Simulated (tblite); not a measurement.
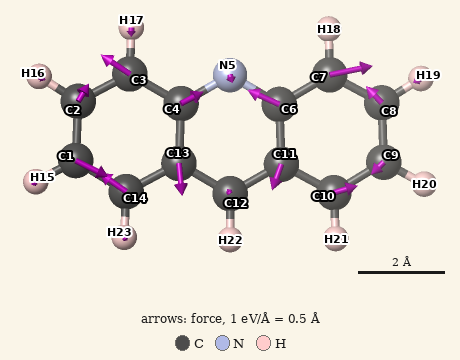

Starting geometry of C13H9N with the computed forces as purple arrows. The picture is a ball-and-stick view, seen face on.

Computed with GFN2-xTB geometry optimisation, gas phase (tblite). 

Q: Is this structure relaxed? If not, where do the atoms go?

A: It isn't relaxed: the largest force vector, on C7, is 2.09 eV/Å. The final displacements follow the starting forces only in part (cosine between the two patterns 0.49). The atom that moves furthest after the best rigid fit is C2 (0.042 Å). Largest moves by element: C 0.042 Å, H 0.037 Å, N 0.020 Å. Among the contacts that change: C1–C14 1.396 → 1.361 Å, C7–C8 1.392 → 1.361 Å, C4–C13 1.409 → 1.435 Å, C3–C4 1.394 → 1.419 Å. Among the angles between lasting bonds that change: C8–C7–H18 119.3° → 121.9°, C13–C14–H23 120.7° → 118.4°, C1–C14–H23 118.8° → 121.0°. After 25 geometry steps the energy has fallen by 4.07 kcal/mol. The run took 0.17 s on 2 threads of AMD EPYC 9R45 96-Core Processor, with other jobs on the host.
